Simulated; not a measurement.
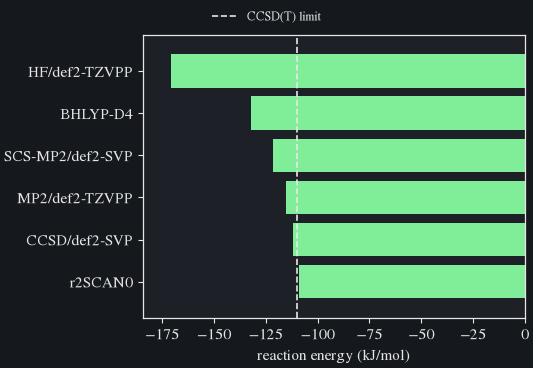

Electronic reaction energy of CH₆BClSi (B[SiH2]CCl) + H₂O (O) → CH₅ClOSi (O[SiH2]CCl) + BH₃ (B) (SMILES in brackets) at several levels (functionals in def2-TZVPP unless a basis is named), isolated molecules at PBE0-D4 triple-zeta geometries, minima by their frequencies, no zero-point or thermal terms. The line is frozen-core CCSD(T) at the basis limit (MP2 extrapolated from triple and quadruple zeta, plus CCSD(T) less MP2 in a smaller set). No dispersion term is added to r2SCAN0. The distance of SCS-MP2/def2-SVP, MP2/def2-TZVPP and CCSD/def2-SVP to the limit includes basis error.

Q: What do zero-point energy and temperature add?

A: Zero-point change −5.1 kJ/mol; at 298.15 K and 1 bar the CCSD(T) limit plus thermal terms gives an enthalpy of reaction of −115.0 and a free energy of −115.1 kJ/mol (harmonic PBE0-D4 modes, ideal gas).

Q: Give the values.

A:
```tsv
level	kJ/mol	less CCSD(T) limit
HF/def2-TZVPP	−170.8	−60.9
BHLYP-D4	−131.9	−22.0
SCS-MP2/def2-SVP	−121.4	−11.4
MP2/def2-TZVPP	−115.2	−5.3
CCSD/def2-SVP	−111.9	−2.0
r2SCAN0	−109.0	0.9
CCSD(T) limit	−109.9	0.0
```

Caveats: one conformer of each flexible molecule.
